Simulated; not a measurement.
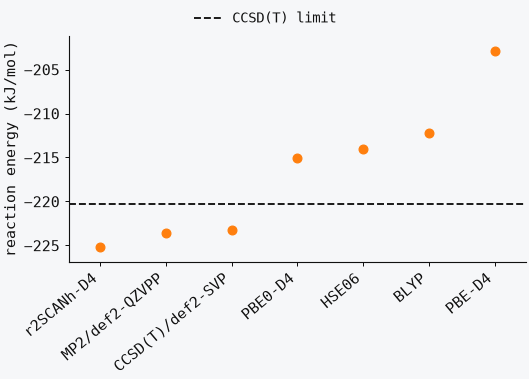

Electronic reaction energy of CH₆AlBOS (OC[BH][AlH][SH]) + CH₄Cl₂Si ([SiH3]C(Cl)Cl) → CH₆AlClSSi ([SiH3][CH](Cl)[AlH][SH]) + CH₄BClO (OCBCl) (SMILES in brackets) at several levels (functionals in def2-TZVPP unless a basis is named), isolated molecules at PBE0-D4 triple-zeta geometries, minima by their frequencies, no zero-point or thermal terms. The line is frozen-core CCSD(T) at the basis limit (MP2 extrapolated from triple and quadruple zeta, plus CCSD(T) less MP2 in a smaller set). No dispersion term is added to HSE06 and BLYP. The distance of MP2/def2-QZVPP and CCSD(T)/def2-SVP to the limit includes basis error.

Which level comes closest to the line (CCSD(T) limit), and which misses most?

Answer. Closest CCSD(T)/def2-SVP (−223.2 kJ/mol), against −220.3 kJ/mol; farthest PBE-D4 (−202.9 kJ/mol).

Give the values.

Answer.
| level | kJ/mol | less CCSD(T) limit |
| --- | --- | --- |
| r2SCANh-D4 | −225.2 | −4.9 |
| MP2/def2-QZVPP | −223.6 | −3.3 |
| CCSD(T)/def2-SVP | −223.2 | −2.9 |
| PBE0-D4 | −215.1 | 5.2 |
| HSE06 | −214.0 | 6.3 |
| BLYP | −212.2 | 8.1 |
| PBE-D4 | −202.9 | 17.4 |
| CCSD(T) limit | −220.3 | 0.0 |

Note: one conformer of each flexible molecule.
